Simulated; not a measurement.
# Unstable phonons of LaH₃

LaH₃, cubic, space group Pm3̄m (No. 221), with a = 4.631 Å. Frequencies computed with PBE from force constants that density-functional perturbation theory gave on 4 × 4 × 4 wavevectors, at the computed lattice constants.

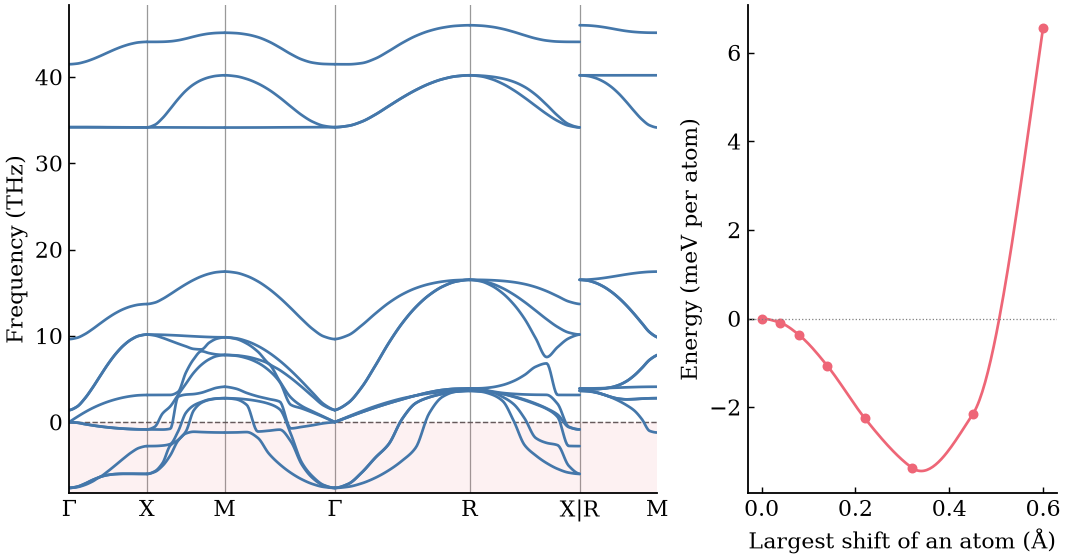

What lies below zero in the plot are imaginary frequencies. Five branches dip below zero; the softest mode has 7.62i THz, at Γ. A static lattice of this kind isn't a minimum of the energy with PBE: displacing the atoms along the softest mode lowers it. The right-hand panel shows the energy as the atoms are moved along this pattern in the fixed cell: it falls to −3.4 meV per atom at a shift of about 0.32 Å and then rises again, one side of a double well. Interpolated over the whole Brillouin zone, roughly 15 % of the modes are imaginary.

This is a hypothetical crystal: its structure was drawn up for calculations, not measured.

Measured cost: 3.6 min on 4 threads of Arm Neoverse V2, shared host (DFPT phonons, PBE, LaH3, 4 atoms, k-mesh 8×8×8, cutoff 420 eV, q-mesh 4×4×4).
